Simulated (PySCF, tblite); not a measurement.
# C4H6O2: protonation, part 3 of 4

tblite 0.8.0 and PySCF 2.14.0. Atoms count from 0. Earlier steps stand in the parts before.

## 15. Harmonic vibrations (C₄H₇O₂+, O=C1CCC[OH+]1): PBE0-D3(BJ)/def2-SVP

What the job is given:

```
{"job": {"xc": "PBE0", "basis": "def2-SVP", "d3": "d3bj", "grid": 2, "kind": "hessian"}, "charge": 1, "multiplicity": 1}
O      2.176493     0.962886    -1.226160
C      1.281282     0.477124    -0.689516
C      0.903817    -0.650142     0.191216
C     -0.485886    -0.370971     0.756469
C     -1.231446     0.362196    -0.344360
O     -0.161477     1.176146    -0.913112
H      0.927773    -1.549096    -0.453577
H      1.694798    -0.780271     0.945166
H     -1.006171    -1.293861     1.042795
H     -0.412020     0.263779     1.651640
H     -1.620531    -0.298678    -1.132964
H     -2.014269     1.039292     0.019245
H     -0.317869     1.698706    -1.722742
```

The program printed:

```text
coarse grid: 10856 points
cycle   1  E = -306.0409399766  dE =  1.210e+00  |g| = 8.080e-01  |ddm| = 3.676e+00
cycle   2  E = -305.5134255283  dE =  5.275e-01  |g| = 1.859e+00  |ddm| = 1.901e+00
cycle   3  E = -306.1704092641  dE = -6.570e-01  |g| = 2.104e-01  |ddm| = 1.350e+00
cycle   4  E = -306.1774894768  dE = -7.080e-03  |g| = 9.064e-02  |ddm| = 2.021e-01
cycle   5  E = -306.1789669155  dE = -1.477e-03  |g| = 1.821e-02  |ddm| = 7.202e-02
cycle   6  E = -306.1790387718  dE = -7.186e-05  |g| = 4.471e-03  |ddm| = 2.181e-02
cycle   7  E = -306.1790433621  dE = -4.590e-06  |g| = 8.185e-04  |ddm| = 4.116e-03
final grid: 104856 points
cycle   8  E = -306.2353328451  dE = -9.903e-06  |g| = 1.331e-02  |ddm| = 2.502e-02
cycle   9  E = -306.2352538624  dE =  7.898e-05  |g| = 2.429e-02  |ddm| = 2.695e-02
cycle  10  E = -306.2353668992  dE = -1.130e-04  |g| = 3.252e-03  |ddm| = 1.807e-02
cycle  11  E = -306.2353689208  dE = -2.022e-06  |g| = 3.745e-04  |ddm| = 2.388e-03
cycle  12  E = -306.2353689460  dE = -2.521e-08  |g| = 1.330e-04  |ddm| = 3.981e-04
cycle  13  E = -306.2353689497  dE = -3.733e-09  |g| = 1.640e-05  |ddm| = 1.146e-04
cycle  14  E = -306.2353689498  dE = -6.457e-11  |g| = 5.812e-06  |ddm| = 2.378e-05
converged SCF energy = -306.2353689498

mode    cm-1
  1     125.3
  2     221.9
  3     308.9
  4     415.8
  5     476.8
  6     492.1
  7     612.8
  8     661.5
  9     824.2
 10     886.7
 11     914.4
 12     971.1
 13    1001.1
 14    1071.7
 15    1092.7
 16    1188.4
 17    1195.5
 18    1253.9
 19    1274.7
 20    1324.5
 21    1360.3
 22    1401.0
 23    1407.7
 24    1465.0
 25    1493.5
 26    2162.4
 27    3064.7
 28    3112.5
 29    3117.2
 30    3155.7
 31    3188.7
 32    3207.5
 33    3730.7
ZPE 288.186  H(298)-E 306.210  G(298)-E 211.556 kJ/mol  S 317.47 J/(mol K)
```

Wall time 3.8 min (1 thread of Arm Neoverse V1, shared host); peak memory 1.7 GiB.

Zero-point energy 288.19 kJ/mol (xTB gave 275.97).

## 16. Single point (C₄H₇O₂+, O=C1CCC[OH+]1): wB97X-D3(BJ)/def2-TZVP

Geometry: PBE0-D3(BJ)/def2-SVP.

The job, as its differences from that of step 15:

```diff
@@ -1,2 +1,2 @@
-{"job": {"xc": "PBE0", "basis": "def2-SVP", "d3": "d3bj", "grid": 2, "kind": "hessian"}, "charge": 1, "multiplicity": 1}
+{"job": {"kind": "sp", "xc": "wB97X", "basis": "def2-TZVP", "d3": "d3bj", "grid": 2}, "charge": 1, "multiplicity": 1}
 O      2.176493     0.962886    -1.226160
```

The program printed:

```text
coarse grid: 10856 points
cycle   1  E = -306.8521127262  dE =  1.530e+00  |g| = 8.977e-01  |ddm| = 2.615e+00
cycle   2  E = -306.7084149339  dE =  1.437e-01  |g| = 1.370e+00  |ddm| = 1.150e+00
cycle   3  E = -307.0264779438  dE = -3.181e-01  |g| = 1.237e-01  |ddm| = 6.540e-01
cycle   4  E = -307.0285300431  dE = -2.052e-03  |g| = 6.668e-02  |ddm| = 9.824e-02
cycle   5  E = -307.0292870067  dE = -7.570e-04  |g| = 1.427e-02  |ddm| = 4.724e-02
cycle   6  E = -307.0293322346  dE = -4.523e-05  |g| = 3.703e-03  |ddm| = 1.567e-02
cycle   7  E = -307.0293386117  dE = -6.377e-06  |g| = 1.282e-03  |ddm| = 5.691e-03
final grid: 104856 points
cycle   8  E = -307.0226103010  dE = -5.448e-05  |g| = 6.773e-03  |ddm| = 3.782e-02
cycle   9  E = -307.0226077751  dE =  2.526e-06  |g| = 8.011e-03  |ddm| = 6.468e-03
cycle  10  E = -307.0226179536  dE = -1.018e-05  |g| = 7.853e-04  |ddm| = 3.760e-03
cycle  11  E = -307.0226180445  dE = -9.093e-08  |g| = 4.890e-04  |ddm| = 5.477e-04
cycle  12  E = -307.0226180903  dE = -4.583e-08  |g| = 9.662e-05  |ddm| = 3.269e-04
cycle  13  E = -307.0226180938  dE = -3.425e-09  |g| = 3.566e-05  |ddm| = 9.578e-05
converged SCF energy = -307.0226180938
```

Wall time 13 s (1 thread of Arm Neoverse V1, shared host); peak memory 0.77 GiB.

## 17. Protonation: wB97X-D3(BJ)/def2-TZVP

This step combines the energies above: geometries from PBE0-D3(BJ)/def2-SVP, zero-point and thermal terms from PBE0-D3(BJ)/def2-SVP.

What the job is given:

```
{"job": {"kind": "pa", "geom": {"xc": "PBE0", "basis": "def2-SVP", "d3": "d3bj", "grid": 1}, "hess": 1, "level": {"xc": "wB97X", "basis": "def2-TZVP", "d3": "d3bj"}}, "charge": 0, "multiplicity": 1}
O      2.194431     0.931914    -1.096469
C      1.145064     0.560767    -0.667329
C      0.837642    -0.691184     0.134814
C     -0.516302    -0.383330     0.752849
C     -1.113571     0.564625    -0.284493
O     -0.005612     1.245218    -0.857952
H      0.790092    -1.534697    -0.575102
H      1.650507    -0.901708     0.841162
H     -1.145973    -1.265408     0.932025
H     -0.387016     0.140307     1.712900
H     -1.647735     0.017282    -1.080972
H     -1.797970     1.314006     0.136467
```

Output (the driver's rows laid out field by field):

```text
protonation site by site, wB97X-D3(BJ)/def2-TZVP // PBE0-D3(BJ)/def2-SVP

row 1
  formula                 C4H7O2
  charge                  1
  multiplicity            1
  smiles                  [OH+]=C1CCCO1
  kept                    yes
  pieces                  1
  point_group             C1
  atom                    0
  element                 O
  electronic              878.89
  enthalpy                851.06
  free_energy             819.35
  share_gas               1.0

row 2
  formula                 C4H7O2
  charge                  1
  multiplicity            1
  smiles                  O=C1CCC[OH+]1
  kept                    yes
  pieces                  1
  point_group             C1
  atom                    5
  element                 O
  electronic              789.75
  enthalpy                766.21
  free_energy             737.68
  share_gas               4.921e-15
```

Wall time 13 min (1 thread of Arm Neoverse V1, shared host); peak memory 0.77 GiB.

Energy given off on adding a proton (kJ/mol, gas phase, 298 K for the thermal columns):

```
site        product  electronic  enthalpy  free energy
  O0  [OH+]=C1CCCO1       878.9     851.1        819.4
  O5  O=C1CCC[OH+]1       789.8     766.2        737.7
```

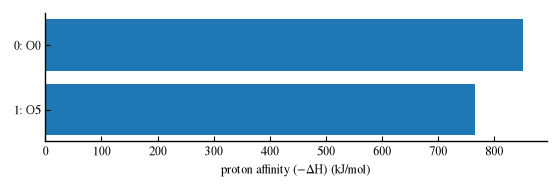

Energy given off on adding a proton, as enthalpies.

## 18. Single point (C4H6O2): TPSS/def2-TZVP

Geometry: PBE0-D3(BJ)/def2-SVP.

The job, as its differences from that of step 17:

```diff
@@ -1,2 +1,2 @@
-{"job": {"kind": "pa", "geom": {"xc": "PBE0", "basis": "def2-SVP", "d3": "d3bj", "grid": 1}, "hess": 1, "level": {"xc": "wB97X", "basis": "def2-TZVP", "d3": "d3bj"}}, "charge": 0, "multiplicity": 1}
+{"job": {"kind": "sp", "xc": "TPSS", "basis": "def2-TZVP", "grid": 3, "scf": {"guess": "1e", "max_cycle": 100, "fallback": true}}, "charge": 0, "multiplicity": 1}
 O      2.194431     0.931914    -1.096469
```

The program printed:

```text
final grid: 143488 points
cycle   1  E = -212.0803972538  dE =  2.209e+01  |g| = 1.183e+01  |ddm| = 4.947e+02
cycle   2  E = -188.1902028515  dE =  2.389e+01  |g| = 1.870e+01  |ddm| = 4.961e+02
cycle   3  E = -269.8843030534  dE = -8.169e+01  |g| = 1.082e+01  |ddm| = 1.730e+01
cycle   4  E = -297.4824508527  dE = -2.760e+01  |g| = 3.990e+00  |ddm| = 1.762e+01
cycle   5  E = -286.0039538278  dE =  1.148e+01  |g| = 6.696e+00  |ddm| = 1.987e+01
cycle   6  E = -305.8776239229  dE = -1.987e+01  |g| = 1.924e+00  |ddm| = 1.090e+01
cycle   7  E = -305.9366166413  dE = -5.899e-02  |g| = 1.913e+00  |ddm| = 3.207e+00
cycle   8  E = -306.5822700513  dE = -6.457e-01  |g| = 6.462e-01  |ddm| = 2.537e+00
cycle   9  E = -306.6447623225  dE = -6.249e-02  |g| = 2.647e-01  |ddm| = 4.509e-01
cycle  10  E = -306.6571694969  dE = -1.241e-02  |g| = 1.400e-01  |ddm| = 1.814e-01
cycle  11  E = -306.6602825633  dE = -3.113e-03  |g| = 8.190e-02  |ddm| = 9.655e-02
cycle  12  E = -306.6615413460  dE = -1.259e-03  |g| = 3.644e-02  |ddm| = 9.513e-02
cycle  13  E = -306.6617975366  dE = -2.562e-04  |g| = 8.213e-03  |ddm| = 4.586e-02
cycle  14  E = -306.6618132568  dE = -1.572e-05  |g| = 1.506e-03  |ddm| = 1.690e-02
cycle  15  E = -306.6618136652  dE = -4.084e-07  |g| = 6.268e-04  |ddm| = 2.165e-03
cycle  16  E = -306.6618137509  dE = -8.568e-08  |g| = 1.888e-04  |ddm| = 6.697e-04
cycle  17  E = -306.6618137589  dE = -8.003e-09  |g| = 4.442e-05  |ddm| = 1.534e-04
converged SCF energy = -306.6618137589
```

Run time: 61 s. Hardware: 1 thread of Arm Neoverse V1, shared host.

## 19. Single point (C₄H₇O₂+, [OH+]=C1CCCO1): TPSS/def2-TZVP

Geometry: PBE0-D3(BJ)/def2-SVP.

What the job is given:

```
{"job": {"kind": "sp", "xc": "TPSS", "basis": "def2-TZVP", "grid": 3, "scf": {"guess": "1e", "max_cycle": 100, "fallback": true}}, "charge": 1, "multiplicity": 1}
O      2.285756     0.955588    -0.996554
C      1.150609     0.559491    -0.585387
C      0.926288    -0.699586     0.155118
C     -0.487653    -0.480067     0.702949
C     -1.084077     0.528442    -0.271510
O      0.099710     1.234836    -0.808737
H      0.992409    -1.522778    -0.582135
H      1.714814    -0.881012     0.899527
H     -1.078048    -1.403486     0.750840
H     -0.441872    -0.056817     1.716765
H     -1.580764     0.084427    -1.145970
H     -1.725384     1.300002     0.168949
H      2.246484     1.796234    -1.494205
```

The program printed:

```text
final grid: 153296 points
cycle   1  E = -208.7895987860  dE =  2.540e+01  |g| = 1.187e+01  |ddm| = 2.221e+02
cycle   2  E = -193.3418725011  dE =  1.545e+01  |g| = 1.827e+01  |ddm| = 2.238e+02
cycle   3  E = -266.2136413797  dE = -7.287e+01  |g| = 1.016e+01  |ddm| = 1.699e+01
cycle   4  E = -297.6174415886  dE = -3.140e+01  |g| = 4.663e+00  |ddm| = 9.468e+00
cycle   5  E = -290.9314828648  dE =  6.686e+00  |g| = 7.167e+00  |ddm| = 1.211e+01
cycle   6  E = -306.1834467200  dE = -1.525e+01  |g| = 1.957e+00  |ddm| = 1.090e+01
cycle   7  E = -305.9086572389  dE =  2.748e-01  |g| = 2.334e+00  |ddm| = 2.490e+00
cycle   8  E = -306.9567752237  dE = -1.048e+00  |g| = 4.018e-01  |ddm| = 1.604e+00
cycle   9  E = -306.9845247938  dE = -2.775e-02  |g| = 2.231e-01  |ddm| = 3.966e-01
cycle  10  E = -306.9946245839  dE = -1.010e-02  |g| = 6.075e-02  |ddm| = 1.566e-01
cycle  11  E = -306.9954304813  dE = -8.059e-04  |g| = 2.536e-02  |ddm| = 4.432e-02
cycle  12  E = -306.9954849162  dE = -5.443e-05  |g| = 2.075e-02  |ddm| = 2.952e-02
cycle  13  E = -306.9955743281  dE = -8.941e-05  |g| = 3.706e-03  |ddm| = 1.390e-02
cycle  14  E = -306.9955774884  dE = -3.160e-06  |g| = 8.511e-04  |ddm| = 3.304e-03
cycle  15  E = -306.9955776184  dE = -1.300e-07  |g| = 4.002e-04  |ddm| = 8.238e-04
cycle  16  E = -306.9955776561  dE = -3.769e-08  |g| = 9.378e-05  |ddm| = 3.275e-04
cycle  17  E = -306.9955776580  dE = -1.951e-09  |g| = 6.368e-06  |ddm| = 7.864e-05
converged SCF energy = -306.9955776580
```

It took 66 s on 1 thread of Arm Neoverse V1, shared host.

## 20. Single point (C4H7O2+, O=C1CCC[OH+]1): TPSS/def2-TZVP

Geometry: PBE0-D3(BJ)/def2-SVP.

What the job is given:

```
{"job": {"kind": "sp", "xc": "TPSS", "basis": "def2-TZVP", "grid": 3, "scf": {"guess": "1e", "max_cycle": 100, "fallback": true}}, "charge": 1, "multiplicity": 1}
O      2.176493     0.962886    -1.226160
C      1.281282     0.477124    -0.689516
C      0.903817    -0.650142     0.191216
C     -0.485886    -0.370971     0.756469
C     -1.231446     0.362196    -0.344360
O     -0.161477     1.176146    -0.913112
H      0.927773    -1.549096    -0.453577
H      1.694798    -0.780271     0.945166
H     -1.006171    -1.293861     1.042795
H     -0.412020     0.263779     1.651640
H     -1.620531    -0.298678    -1.132964
H     -2.014269     1.039292     0.019245
H     -0.317869     1.698706    -1.722742
```

The program printed:

```text
final grid: 153296 points
cycle   1  E = -213.4416690832  dE =  2.772e+01  |g| = 1.152e+01  |ddm| = 2.134e+02
cycle   2  E = -190.9846386652  dE =  2.246e+01  |g| = 1.912e+01  |ddm| = 2.151e+02
cycle   3  E = -263.7595559229  dE = -7.277e+01  |g| = 1.032e+01  |ddm| = 2.251e+01
cycle   4  E = -295.4483150500  dE = -3.169e+01  |g| = 5.889e+00  |ddm| = 8.797e+00
cycle   5  E = -292.6331958011  dE =  2.815e+00  |g| = 6.152e+00  |ddm| = 1.145e+01
cycle   6  E = -302.3805055459  dE = -9.747e+00  |g| = 3.743e+00  |ddm| = 1.142e+01
cycle   7  E = -306.3530587330  dE = -3.973e+00  |g| = 1.766e+00  |ddm| = 6.003e+00
cycle   8  E = -306.4119014532  dE = -5.884e-02  |g| = 1.705e+00  |ddm| = 1.587e+00
cycle   9  E = -306.8705057193  dE = -4.586e-01  |g| = 6.480e-01  |ddm| = 1.016e+00
cycle  10  E = -306.9586651282  dE = -8.816e-02  |g| = 1.932e-01  |ddm| = 4.991e-01
cycle  11  E = -306.9627358264  dE = -4.071e-03  |g| = 1.126e-01  |ddm| = 1.677e-01
cycle  12  E = -306.9656694430  dE = -2.934e-03  |g| = 2.534e-02  |ddm| = 8.059e-02
cycle  13  E = -306.9657886365  dE = -1.192e-04  |g| = 1.089e-02  |ddm| = 2.507e-02
cycle  14  E = -306.9658187332  dE = -3.010e-05  |g| = 1.889e-03  |ddm| = 1.100e-02
cycle  15  E = -306.9658193560  dE = -6.228e-07  |g| = 5.350e-04  |ddm| = 1.199e-03
cycle  16  E = -306.9658194136  dE = -5.765e-08  |g| = 1.844e-04  |ddm| = 4.062e-04
cycle  17  E = -306.9658194143  dE = -6.359e-10  |g| = 1.961e-04  |ddm| = 2.287e-04
cycle  18  E = -306.9658194215  dE = -7.219e-09  |g| = 2.753e-05  |ddm| = 1.104e-04
converged SCF energy = -306.9658194215
```

It took 71 s on 1 thread of Arm Neoverse V1, shared host.

## 21. Protonation: TPSS/def2-TZVP

This step combines the energies above: geometries from PBE0-D3(BJ)/def2-SVP, zero-point and thermal terms from PBE0-D3(BJ)/def2-SVP.

What the job is given:

```
{"job": {"kind": "pa", "geom": {"xc": "PBE0", "basis": "def2-SVP", "d3": "d3bj", "grid": 1}, "hess": 1, "level": {"xc": "TPSS", "basis": "def2-TZVP", "grid": 3, "scf": {"guess": "1e", "max_cycle": 100, "fallback": true}}}, "charge": 0, "multiplicity": 1}
O      2.194431     0.931914    -1.096469
C      1.145064     0.560767    -0.667329
C      0.837642    -0.691184     0.134814
C     -0.516302    -0.383330     0.752849
C     -1.113571     0.564625    -0.284493
O     -0.005612     1.245218    -0.857952
H      0.790092    -1.534697    -0.575102
H      1.650507    -0.901708     0.841162
H     -1.145973    -1.265408     0.932025
H     -0.387016     0.140307     1.712900
H     -1.647735     0.017282    -1.080972
H     -1.797970     1.314006     0.136467
```

Output (the driver's rows laid out field by field):

```text
protonation site by site, TPSS/def2-TZVP // PBE0-D3(BJ)/def2-SVP

row 1
  formula                 C4H7O2
  charge                  1
  multiplicity            1
  smiles                  [OH+]=C1CCCO1
  kept                    yes
  pieces                  1
  point_group             C1
  atom                    0
  element                 O
  electronic              876.3
  enthalpy                848.47
  free_energy             816.75
  share_gas               1.0

row 2
  formula                 C4H7O2
  charge                  1
  multiplicity            1
  smiles                  O=C1CCC[OH+]1
  kept                    yes
  pieces                  1
  point_group             C1
  atom                    5
  element                 O
  electronic              798.17
  enthalpy                774.63
  free_energy             746.09
  share_gas               4.177e-13
```

It took 3.3 min on 1 thread of Arm Neoverse V1, shared host.

Energy given off on adding a proton (kJ/mol, gas phase, 298 K for the thermal columns):

```
site        product  electronic  enthalpy  free energy
  O0  [OH+]=C1CCCO1       876.3     848.5        816.8
  O5  O=C1CCC[OH+]1       798.2     774.6        746.1
```

## 22. Single point (C₄H₆O₂): r2SCAN-D3(BJ)/def2-SV(P)

Geometry: PBE0-D3(BJ)/def2-SVP.

The job, as its differences from that of step 21:

```diff
@@ -1,2 +1,2 @@
-{"job": {"kind": "pa", "geom": {"xc": "PBE0", "basis": "def2-SVP", "d3": "d3bj", "grid": 1}, "hess": 1, "level": {"xc": "TPSS", "basis": "def2-TZVP", "grid": 3, "scf": {"guess": "1e", "max_cycle": 100, "fallback": true}}}, "charge": 0, "multiplicity": 1}
+{"job": {"kind": "sp", "xc": "r2SCAN", "basis": "def2-SV(P)", "d3": "d3bj", "grid": 3}, "charge": 0, "multiplicity": 1}
 O      2.194431     0.931914    -1.096469
```

The program printed:

```text
coarse grid: 45912 points
cycle   1  E = -305.9201088807  dE =  8.511e-01  |g| = 9.128e-01  |ddm| = 3.653e+00
cycle   2  E = -305.2906352381  dE =  6.295e-01  |g| = 1.959e+00  |ddm| = 3.379e+00
cycle   3  E = -306.0470674025  dE = -7.564e-01  |g| = 4.130e-01  |ddm| = 2.703e+00
cycle   4  E = -306.0814341994  dE = -3.437e-02  |g| = 1.232e-01  |ddm| = 4.732e-01
cycle   5  E = -306.0838236631  dE = -2.389e-03  |g| = 4.855e-02  |ddm| = 1.407e-01
cycle   6  E = -306.0843661510  dE = -5.425e-04  |g| = 8.329e-03  |ddm| = 5.233e-02
cycle   7  E = -306.0843810223  dE = -1.487e-05  |g| = 2.021e-03  |ddm| = 9.356e-03
cycle   8  E = -306.0843819933  dE = -9.710e-07  |g| = 5.277e-04  |ddm| = 3.642e-03
final grid: 143488 points
cycle   9  E = -306.0852132371  dE =  1.330e-07  |g| = 2.234e-03  |ddm| = 4.321e-03
cycle  10  E = -306.0852103063  dE =  2.931e-06  |g| = 4.497e-03  |ddm| = 5.917e-03
cycle  11  E = -306.0852140629  dE = -3.757e-06  |g| = 6.932e-04  |ddm| = 4.297e-03
cycle  12  E = -306.0852141635  dE = -1.005e-07  |g| = 1.177e-04  |ddm| = 6.747e-04
cycle  13  E = -306.0852141662  dE = -2.761e-09  |g| = 2.781e-05  |ddm| = 1.369e-04
converged SCF energy = -306.0852141662
```

Wall time 11 s (1 thread of Arm Neoverse V1, shared host).

## 23. Single point (C4H7O2+, [OH+]=C1CCCO1): r2SCAN-D3(BJ)/def2-SV(P)

Geometry: PBE0-D3(BJ)/def2-SVP.

What the job is given:

```
{"job": {"kind": "sp", "xc": "r2SCAN", "basis": "def2-SV(P)", "d3": "d3bj", "grid": 3}, "charge": 1, "multiplicity": 1}
O      2.285756     0.955588    -0.996554
C      1.150609     0.559491    -0.585387
C      0.926288    -0.699586     0.155118
C     -0.487653    -0.480067     0.702949
C     -1.084077     0.528442    -0.271510
O      0.099710     1.234836    -0.808737
H      0.992409    -1.522778    -0.582135
H      1.714814    -0.881012     0.899527
H     -1.078048    -1.403486     0.750840
H     -0.441872    -0.056817     1.716765
H     -1.580764     0.084427    -1.145970
H     -1.725384     1.300002     0.168949
H      2.246484     1.796234    -1.494205
```

The program printed:

```text
coarse grid: 48384 points
cycle   1  E = -306.3068475042  dE =  1.147e+00  |g| = 7.167e-01  |ddm| = 3.708e+00
cycle   2  E = -306.1198505305  dE =  1.870e-01  |g| = 1.229e+00  |ddm| = 1.632e+00
cycle   3  E = -306.4040513029  dE = -2.842e-01  |g| = 1.124e-01  |ddm| = 1.042e+00
cycle   4  E = -306.4067010895  dE = -2.650e-03  |g| = 4.444e-02  |ddm| = 1.576e-01
cycle   5  E = -306.4071799677  dE = -4.789e-04  |g| = 6.436e-03  |ddm| = 4.830e-02
cycle   6  E = -306.4071888320  dE = -8.864e-06  |g| = 1.549e-03  |ddm| = 7.606e-03
final grid: 153296 points
cycle   7  E = -306.4079885354  dE =  1.256e-06  |g| = 4.070e-03  |ddm| = 6.577e-03
cycle   8  E = -306.4079828213  dE =  5.714e-06  |g| = 6.859e-03  |ddm| = 8.813e-03
cycle   9  E = -306.4079915696  dE = -8.748e-06  |g| = 7.616e-04  |ddm| = 5.731e-03
cycle  10  E = -306.4079916934  dE = -1.238e-07  |g| = 1.573e-04  |ddm| = 7.423e-04
cycle  11  E = -306.4079916983  dE = -4.894e-09  |g| = 3.423e-05  |ddm| = 1.523e-04
converged SCF energy = -306.4079916983
```

Wall time 10 s (1 thread of Arm Neoverse V1, shared host).

(Continued in part 4 of 4.)
